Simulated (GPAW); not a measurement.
# Geometry or basis: what sets the conductance of a Ga chain with an S atom bridging one bond, part 2 of 3

Aim: the conductance of a Ga chain with an S atom bridging one bond after relaxation, and whether geometry, basis or functional moves it most.

GPAW 26.7.0; GPAW LCAO, PAW setups; relaxation of the junction within the symmetry of its start, lead ends held (the session's first sound run).

So far, transmission at the Fermi level (one spin): step 3 (GPAW, dzp) 0.505.

### Step 4. Single-zeta polarised basis

Level of this step: GPAW LCAO, PAW setups; Landauer transmission from Green's functions with principal layers (ASE), zero bias (GPAW).

One radial function a shell plus polarisation makes the matrices smaller; the question is what that costs.

run.py reads:

```python
import json
import numpy as np
from ase import Atoms
from ase.transport.calculators import TransportCalculator
from gpaw import GPAW, FermiDirac
from gpaw.lcao.tools import get_lcao_hamiltonian
from scipy.linalg import eigh

# The junction with lead layers at both ends, along the third cell vector
device = Atoms(
    ['Ga', 'Ga', 'Ga', 'Ga', 'Ga', 'Ga', 'S', 'Ga', 'Ga', 'Ga', 'Ga', 'Ga', 'Ga'],
    positions=[
        [4.50000, 4.50000, 1.27500],
        [4.50000, 4.50000, 3.82500],
        [4.50000, 4.50000, 6.37500],
        [4.50000, 4.50000, 8.92500],
        [4.50000, 4.50000, 11.47500],
        [3.14031, 4.50000, 13.87962],
        [4.92673, 4.50000, 15.40000],
        [3.14031, 4.50000, 16.92038],
        [4.50000, 4.50000, 19.32500],
        [4.50000, 4.50000, 21.87500],
        [4.50000, 4.50000, 24.42500],
        [4.50000, 4.50000, 26.97500],
        [4.50000, 4.50000, 29.52500]],
    cell=[[9.0, 0.0, 0.0], [0.0, 9.0, 0.0], [0.0, 0.0, 30.8]],
    pbc=True)

# One principal layer of the lead: the first 3 atoms of the device
lead = Atoms(
    ['Ga', 'Ga', 'Ga'],
    positions=[
        [4.50000, 4.50000, 1.27500],
        [4.50000, 4.50000, 3.82500],
        [4.50000, 4.50000, 6.37500]],
    cell=[[9.0, 0.0, 0.0], [0.0, 9.0, 0.0], [0.0, 0.0, 7.65]],
    pbc=True)

settings = dict(mode='lcao', basis='szp(dzp)', xc='PBE', h=0.2,
                occupations=FermiDirac(0.1), maxiter=250,
                mixer=dict(beta=0.1, nmaxold=8, weight=100.0),
                convergence=dict(density=0.0001))
energies = np.arange(-2, 2 + 1e-9, 0.025)
eta = 0.0001
n1, n2 = 1, 1
# k and -k transmit alike, so half of the mesh across the current serves
mesh = [(i, j) for i in range(n1) for j in range(n2) if (i, j) <= (-i % n1, -j % n2)]
weights = np.array([1 if (i, j) == (-i % n1, -j % n2) else 2 for i, j in mesh]) / (n1 * n2)


def ground_state(atoms, size, txt):
    atoms.calc = GPAW(kpts={'size': size, 'gamma': True}, symmetry={'tolerance': 1e-3}, txt=txt, **settings)
    atoms.get_potential_energy()
    return atoms.calc.get_fermi_level()


def blocks(atoms, fermi, points, nz, cells):
    """H - E_F S and S between cell 0 and the cells above it, at each point across the current."""
    kz = np.arange(nz) / nz
    calc = atoms.calc.fixed_density(kpts=[(*k, z) for k in points for z in kz], symmetry='off', txt=None)
    H, S = get_lcao_hamiltonian(calc)
    H = (H - fermi * S).reshape(len(H), len(points), nz, *S.shape[1:])
    S = S.reshape(H.shape[1:])
    phases = [np.exp(-2j * np.pi * kz * R) / nz for R in cells]
    return [(np.einsum('skzij,z->ksij', H, p), np.einsum('kzij,z->kij', S, p)) for p in phases]


def pair(a, b):
    return np.block([[a, b], [b.T.conj(), a]])


def count_channels(h, s, cells, nk=240):
    """Half the number of times that the lead's bands cross each energy, unfolded to its shortest repeat."""
    b = len(h) // cells
    bands = []
    for k in (np.arange(nk + 1) + 0.5) / nk:
        hk, sk = h[:b, :b].copy(), s[:b, :b].copy()
        for R in range(1, cells):
            phase, block = np.exp(2j * np.pi * k * R), slice(R * b, (R + 1) * b)
            hk += h[:b, block] * phase + (h[:b, block] * phase).T.conj()
            sk += s[:b, block] * phase + (s[:b, block] * phase).T.conj()
        w, u = eigh(sk)
        x = u[:, w > 1e-5] / w[w > 1e-5]**0.5  # drop near-dependent combinations
        bands.append(np.r_[eigh(x.T.conj() @ hk @ x, eigvals_only=True), [1e9] * (w <= 1e-5).sum()])
    below = np.array(bands)[:, :, None] < energies
    return (below[1:] != below[:-1]).sum((0, 1)) / 2


fermi_lead = ground_state(lead, (1, 1, 15), 'lead.txt')
fermi_device = ground_state(device, (1, 1, 3), 'device.txt')
T, channels, eigen, tail, misfit, shifts = [], [], [], 0.0, 0.0, []
for first in range(0, len(mesh), 657):
    points = [(i / n1, j / n2) for i, j in mesh[first:first + 657]]
    (H0k, S0k), (H1k, S1k), (H2k, _) = blocks(lead, fermi_lead, points, 5, range(3))
    [(Hk, Sk)] = blocks(device, fermi_device, points, 2, [0])
    tail = max(tail, abs(H2k).max())
    for H0, S0, H1, S1, H, S in zip(H0k, S0k, H1k, S1k, Hk, Sk):
        n = len(S0)
        # Shift the lead onto the potential of the device's first layer
        shift = ((H[:, 0, 0] - H0[:, 0, 0]) / S0[0, 0]).real.mean()
        shifts.append(shift)
        misfit = max(misfit, abs(H[:, :n, :n] - H0 - shift * S0).max())
        Tk, Ck, Ek = [], [], []
        for s in range(len(H)):
            t = s % len(H0)  # a lead without moments serves both spins
            h1, s1 = pair(H0[t] + shift * S0, H1[t] + shift * S1), pair(S0, S1)
            leads = dict(h1=h1, s1=s1, energies=energies, eta=eta, eta1=eta, eta2=eta)
            calc = TransportCalculator(h=H[s], s=S, eigenchannels=3, **leads)
            Tk.append(calc.get_transmission())
            Ek.append(np.sort(calc.eigenchannels_ne, axis=0)[::-1])
            Ck.append(count_channels(h1, s1, 6))
        T.append(Tk)
        channels.append(Ck)
        eigen.append(Ek)
T, channels = np.array(T), np.array(channels)
mean, open_channels = np.einsum('kse,k->se', T, weights), np.einsum('kse,k->se', channels, weights)

print(f'basis functions: device {len(S)}, principal layer {n}')
print(f'Fermi level: lead {fermi_lead:.4f} eV, device {fermi_device:.4f} eV; lead shifted by {np.mean(shifts):.4f} eV')
print(f'largest coupling past the next layer {tail:.2e} eV, largest misfit of the first layer {misfit:.3f} eV')
print('  E-E_F (eV)   ' + 'T (one spin)  channels')
for e, t, c in zip(energies, mean.T, open_channels.T):
    print(f'{e:10.3f}  ', *[f'{x:11.4e}' for x in t], *[f'{x:9.4f}' for x in c])

kT = 8.617333e-5 * 300
fine = np.linspace(energies[0], energies[-1], 4001)
both = np.exp(np.interp(fine, energies, np.log(np.maximum(mean.sum(0) * 2 / len(mean), 1e-30))))
fermi = lambda mu: 1 / (1 + np.exp(np.clip((fine - mu) / kT, -200, 200)))
slope = fermi(0) * (1 - fermi(0)) / kT
G = np.trapezoid(both * slope, fine) / 2
seebeck = -np.trapezoid(both * slope * fine, fine) / (2 * G * 300) * 1e6
print(f'conductance at 300 K: {G:.5g} G0 a cell; thermopower {seebeck:.4g} uV/K')
bias = [0.1, 0.2, 0.5, 1.0, 1.5, 2.0]
current = [38.74 * np.trapezoid(both * (fermi(V / 2) - fermi(-V / 2)), fine) for V in bias]
for V, I in zip(bias, current):
    print(f'current from the zero-bias T(E) at {V} V: {I:.5g} uA')
zero = abs(energies).argmin()
json.dump(dict(energies=energies.tolist(), T=mean.tolist(), channels=open_channels.tolist(), G=G, seebeck=seebeck,
               bias=bias, current=current, tail=tail, misfit=misfit, shift=np.mean(shifts), n_device=len(S), n_lead=n,
               fermi=[fermi_lead, fermi_device], energy=device.get_potential_energy(),
               moments=device.get_magnetic_moments().tolist(), mesh=mesh, weights=weights.tolist(),
               T_k=T[:, :, zero].tolist(), eigen=np.array(eigen[0]).tolist()), open('result.json', 'w'))
```

Started as:

```
> OMP_NUM_THREADS=1 OPENBLAS_NUM_THREADS=1 python run.py
```

Output:

```text
basis functions: device 117, principal layer 27
Fermi level: lead -3.1746 eV, device -3.0939 eV; lead shifted by -0.0184 eV
largest coupling past the next layer 5.81e-05 eV, largest misfit of the first layer 0.067 eV
  E-E_F (eV)   T (one spin)  channels
    -2.000    3.5798e-01    1.0000
    -1.975    3.4800e-01    1.0000
    -1.950    3.3595e-01    1.0000
    -1.925    3.2149e-01    1.0000
    -1.900    3.0418e-01    1.0000
    -1.875    2.8351e-01    1.0000
    -1.850    2.5887e-01    1.0000
    -1.825    2.2958e-01    1.0000
    -1.800    1.9485e-01    1.0000
    -1.775    1.5387e-01    1.0000
    -1.750    1.0582e-01    1.0000
    -1.725    5.0103e-02    1.0000
    -1.700    1.1666e-06    0.0000
    -1.675    2.2307e-07    0.0000
    -1.650    1.7334e-07    0.0000
    -1.625    2.0356e-07    0.0000
[...]
1.825    9.5225e-01    3.0000
     1.850    9.5127e-01    3.0000
     1.875    9.5149e-01    3.0000
     1.900    9.5318e-01    3.0000
     1.925    9.5660e-01    3.0000
     1.950    9.6202e-01    3.0000
     1.975    9.6970e-01    3.0000
     2.000    9.7985e-01    3.0000
conductance at 300 K: 0.42903 G0 a cell; thermopower -19.89 uV/K
current from the zero-bias T(E) at 0.1 V: 3.3107 uA
current from the zero-bias T(E) at 0.2 V: 6.5442 uA
current from the zero-bias T(E) at 0.5 V: 15.457 uA
current from the zero-bias T(E) at 1.0 V: 30.111 uA
current from the zero-bias T(E) at 1.5 V: 46.516 uA
current from the zero-bias T(E) at 2.0 V: 66.82 uA
```

Wall time 41 s (1 thread of Arm Neoverse V1, shared host); peak memory 1 GiB.

Numbers from this step:

```yaml
conductance: 0.4290 G₀
thermopower: -19.89 μV/K
largest_coupling_past_the_next_principal_layer: 5.81e-5 eV
largest_misfit_of_the_first_principal_layer: 0.06731 eV
shift_that_aligns_the_lead: -0.01841 eV
basis_functions_of_the_junction: 117
basis_functions_of_a_principal_layer: 27
transmission_at_the_fermi_level_one_spin: 0.4341
```

One spin. Table of transmission, zone mean by energy, zero at the Fermi level:

```csv
energy (eV),"transmission, zone mean"
-2.0000,0.358
-1.7500,0.106
-1.5000,9.1e-7
-1.2500,0.366
-1.0000,0.236
-0.7500,0.0371
-0.5000,0.00689
-0.2500,0.0830
0.0000,0.434
0.2500,0.640
0.5000,0.783
0.7500,0.884
1.0000,0.955
1.2500,0.996
1.3750,1.00
1.5000,0.995
1.7500,0.960
2.0000,0.980
```

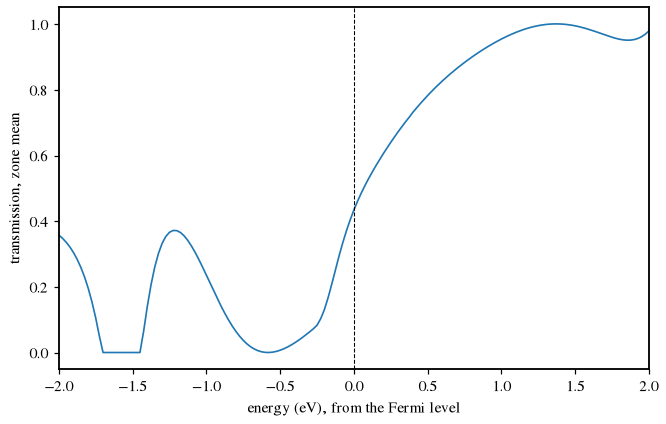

Transmission, zone mean, plotted against energy.

Crossings of the lead's bands, unfolded to its shortest repeat. Open channels, zone mean against energy, zero at the Fermi level:

```csv
energy (eV),"open channels, zone mean"
-2.000,1
-1.800,1
-1.600,0
-1.400,1
-1.200,1
-1.000,1
-0.800,1
-0.600,1
-0.400,1
-0.200,3
0.000,3
0.200,3
0.400,3
0.600,3
0.800,3
1.000,3
1.200,3
1.400,3
1.600,3
1.800,3
2.000,3
```

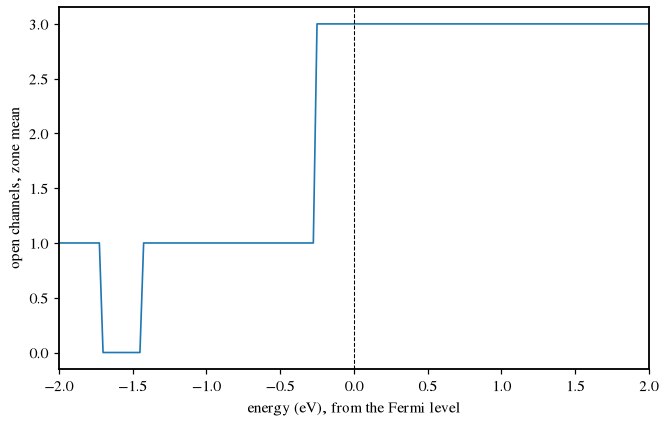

Open channels, zone mean against energy.

Not self-consistent under bias; the bias window is split evenly. Table of current through one cell, from the zero-bias transmission by bias:

```csv
bias (V),"current through one cell, from the zero-bias transmission (μA)"
0.100,3.31
0.200,6.54
0.500,15.5
1.000,30.1
1.500,46.5
2.000,66.8
```

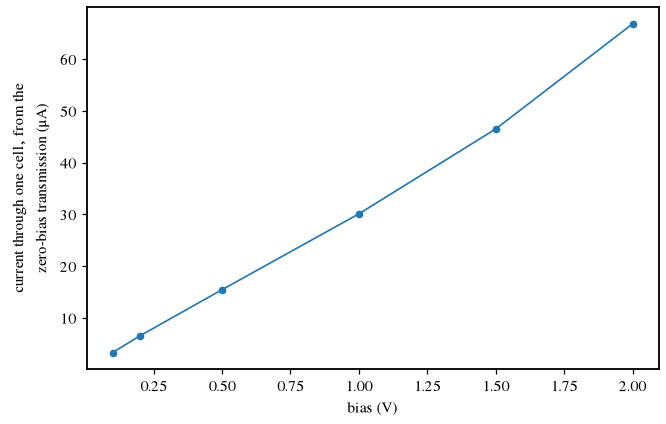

Current through one cell, from the zero-bias transmission, plotted against bias.

Table of transmission of the three most open eigenchannels by energy, zero at the Fermi level:

```csv
energy (eV),channel 1,channel 2,channel 3
-2.000,0.358,0,0
-1.500,9.1e-7,0,0
-1.000,0.236,0,0
-0.500,0.00689,0,0
0.000,0.300,0.0753,0.0588
0.500,0.674,0.0568,0.0522
1.000,0.825,0.0688,0.0615
1.500,0.871,0.0747,0.0494
2.000,0.865,0.0847,0.0305
```

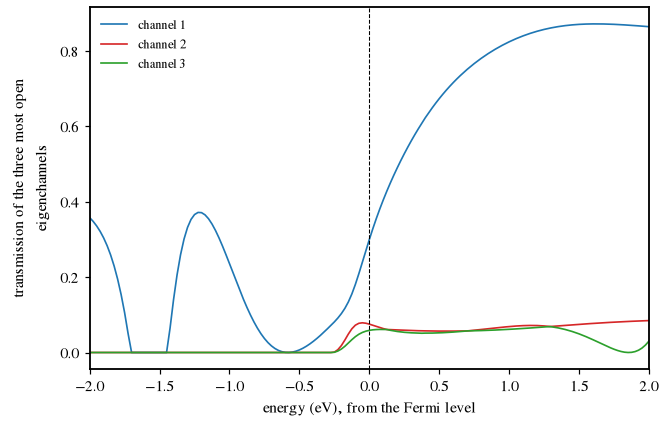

Transmission of the three most open eigenchannels, plotted against energy.

The conductance, 0.429 G₀, lies 14 % below that of the dzp run.

### Step 5. GPAW, sz: basis = "sz(dzp)"

One function for each valence shell of the setup, as for a first survey of a large system.

run.py, as its differences from that of step 4:

```diff
@@ -38,3 +38,3 @@
 
-settings = dict(mode='lcao', basis='szp(dzp)', xc='PBE', h=0.2,
+settings = dict(mode='lcao', basis='sz(dzp)', xc='PBE', h=0.2,
                 occupations=FermiDirac(0.1), maxiter=250,
```

Output:

```text
basis functions: device 52, principal layer 12
Fermi level: lead -3.2329 eV, device -3.1587 eV; lead shifted by -0.0198 eV
largest coupling past the next layer 5.75e-05 eV, largest misfit of the first layer 0.062 eV
  E-E_F (eV)   T (one spin)  channels
    -2.000    3.1769e-01    1.0000
    -1.975    3.0415e-01    1.0000
    -1.950    2.8798e-01    1.0000
[...]
1.975    9.6893e-01    3.0000
     2.000    9.8060e-01    3.0000
conductance at 300 K: 0.42426 G0 a cell; thermopower -20.97 uV/K
current from the zero-bias T(E) at 0.1 V: 3.2719 uA
current from the zero-bias T(E) at 0.2 V: 6.4564 uA
current from the zero-bias T(E) at 0.5 V: 15.14 uA
current from the zero-bias T(E) at 1.0 V: 29.514 uA
current from the zero-bias T(E) at 1.5 V: 46.204 uA
current from the zero-bias T(E) at 2.0 V: 67.555 uA
```

Run time: 28 s. Hardware: 1 thread; peak memory 0.93 GiB.

This step gave:

- conductance: 0.4243 G₀
- thermopower: -20.97 μV/K
- largest coupling past the next principal layer: 5.75e-5 eV
- largest misfit of the first principal layer: 0.06187 eV
- shift that aligns the lead: -0.01982 eV
- basis functions of the junction: 52
- basis functions of a principal layer: 12
- transmission at the Fermi level (one spin): 0.4300

One spin. Table of transmission, zone mean by energy, zero at the Fermi level:

```csv
energy (eV),"transmission, zone mean"
-2.0000,0.318
-1.7500,1.5e-6
-1.5000,0.0225
-1.2500,0.461
-1.0000,0.307
-0.7500,0.0714
-0.5000,4.4e-4
-0.2500,0.0610
0.0000,0.430
0.2500,0.640
0.5000,0.785
0.7500,0.885
1.0000,0.952
1.2500,0.988
1.3500,0.991
1.5000,0.982
1.7500,0.947
2.0000,0.981
```

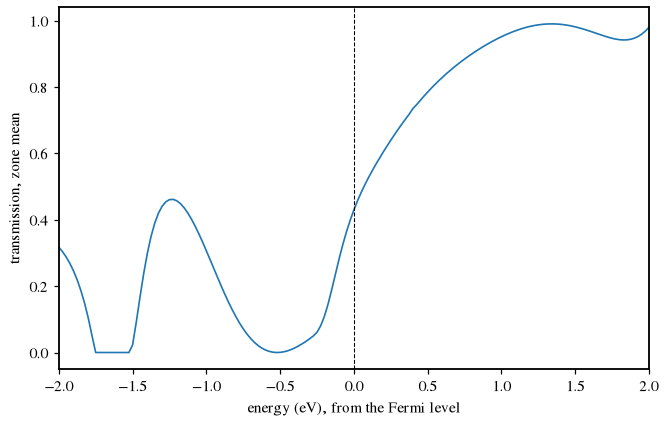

Transmission, zone mean, plotted against energy.

The conductance, 0.424 G₀, lies 15 % below that of the dzp run.

### Step 6. RPBE in the dzp basis: xc = "RPBE"

Back in the dzp basis, the functional changes from PBE to RPBE, to set the spread between functionals beside that between bases.

run.py, as its differences from that of step 5:

```diff
@@ -38,3 +38,3 @@
 
-settings = dict(mode='lcao', basis='sz(dzp)', xc='PBE', h=0.2,
+settings = dict(mode='lcao', basis='dzp', xc='RPBE', h=0.2,
                 occupations=FermiDirac(0.1), maxiter=250,
```

Output:

```text
basis functions: device 169, principal layer 39
Fermi level: lead -2.7535 eV, device -2.7218 eV; lead shifted by -0.0168 eV
largest coupling past the next layer 6.04e-05 eV, largest misfit of the first layer 0.070 eV
  E-E_F (eV)   T (one spin)  [channel counts left out]
    -2.000    5.8716e-01
    -1.975    5.9428e-01
    -1.950    6.0113e-01
[...]
1.975    1.0169e+00
     2.000    1.0372e+00
conductance at 300 K: 0.49413 G0 a cell; thermopower -17.14 uV/K
current from the zero-bias T(E) at 0.1 V: 3.8137 uA
current from the zero-bias T(E) at 0.2 V: 7.5432 uA
current from the zero-bias T(E) at 0.5 V: 17.832 uA
current from the zero-bias T(E) at 1.0 V: 34.015 uA
current from the zero-bias T(E) at 1.5 V: 50.715 uA
current from the zero-bias T(E) at 2.0 V: 69.019 uA
```

It took 46 s on 1 thread; peak memory 1 GiB.

This step gave:

```yaml
conductance: 0.4941 G₀
thermopower: -17.14 μV/K
largest_coupling_past_the_next_principal_layer: 6.04e-5 eV
largest_misfit_of_the_first_principal_layer: 0.07035 eV
shift_that_aligns_the_lead: -0.01684 eV
basis_functions_of_the_junction: 169
basis_functions_of_a_principal_layer: 39
transmission_at_the_fermi_level_one_spin: 0.4998
```

The conductance, 0.494 G₀, lies 0.9 % below that of the dzp run.

### Step 7. Without the relaxation: geometry = "as built"

The dzp basis with PBE on the structure as first built shows what the relaxation was worth.

run.py, as its differences from that of step 6:

```diff
@@ -17,5 +17,5 @@
         [4.50000, 4.50000, 11.47500],
-        [3.14031, 4.50000, 13.87962],
-        [4.92673, 4.50000, 15.40000],
-        [3.14031, 4.50000, 16.92038],
+        [4.50000, 4.50000, 14.02500],
+        [6.22467, 4.50000, 15.40000],
+        [4.50000, 4.50000, 16.77500],
         [4.50000, 4.50000, 19.32500],
@@ -38,3 +38,3 @@
 
-settings = dict(mode='lcao', basis='dzp', xc='RPBE', h=0.2,
+settings = dict(mode='lcao', basis='dzp', xc='PBE', h=0.2,
                 occupations=FermiDirac(0.1), maxiter=250,
```

Output:

```text
basis functions: device 169, principal layer 39
Fermi level: lead -2.8498 eV, device -2.8020 eV; lead shifted by -0.0084 eV
largest coupling past the next layer 6.03e-05 eV, largest misfit of the first layer 0.042 eV
  E-E_F (eV)   T (one spin)  channels
    -2.000    6.2348e-02    1.0000
    -1.975    6.0262e-02    1.0000
    -1.950    5.8289e-02    1.0000
[...]
1.975    1.2379e+00    3.0000
     2.000    1.2510e+00    3.0000
conductance at 300 K: 1.0625 G0 a cell; thermopower 0.3415 uV/K
current from the zero-bias T(E) at 0.1 V: 8.2284 uA
current from the zero-bias T(E) at 0.2 V: 16.431 uA
current from the zero-bias T(E) at 0.5 V: 40.634 uA
current from the zero-bias T(E) at 1.0 V: 79.005 uA
current from the zero-bias T(E) at 1.5 V: 111.27 uA
current from the zero-bias T(E) at 2.0 V: 136.56 uA
```

Run time: 48 s. Hardware: 1 thread; peak memory 1 GiB.

This step gave:

```yaml
conductance: 1.063 G₀
largest_coupling_past_the_next_principal_layer: 6.03e-5 eV
largest_misfit_of_the_first_principal_layer: 0.04162 eV
shift_that_aligns_the_lead: -0.008409 eV
transmission_at_the_fermi_level_one_spin: 1.064
```

The conductance, 1.06 G₀, lies 113 % above that of the dzp run.

### Step 8. All levels side by side

Times are for 1 thread of Arm Neoverse V1, shared host. Results by setting:

```csv
no.,run,conductance (G₀),time,memory (GiB)
1,dzp,0.4988,50 s,1.0
2,szp,0.4290,41 s,1.0
3,sz,0.4243,28 s,0.93
4,dzp RPBE,0.4941,46 s,1.0
5,asbuilt,1.063,48 s,1.0
```

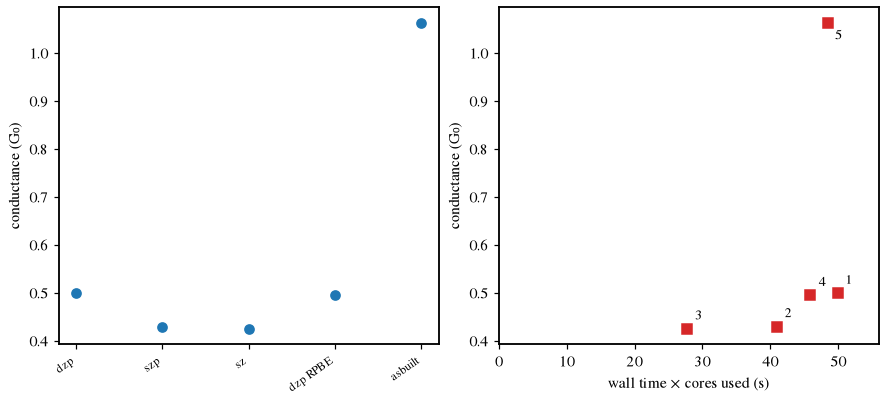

The series as plots; the last panel sets the first result against cost, with the runs numbered as in the table.

(Continued in part 3 of 3.)

[Logs are printed without paths, hosts, clocks, repeated set-up lines and the standing remarks that a program may print on its own settings, such as how far it seeks lower states.]

[Hosts, paths, dates, database ids (printed as entryN), source tags and the programs' standing remarks are cut or masked in the printed files.]
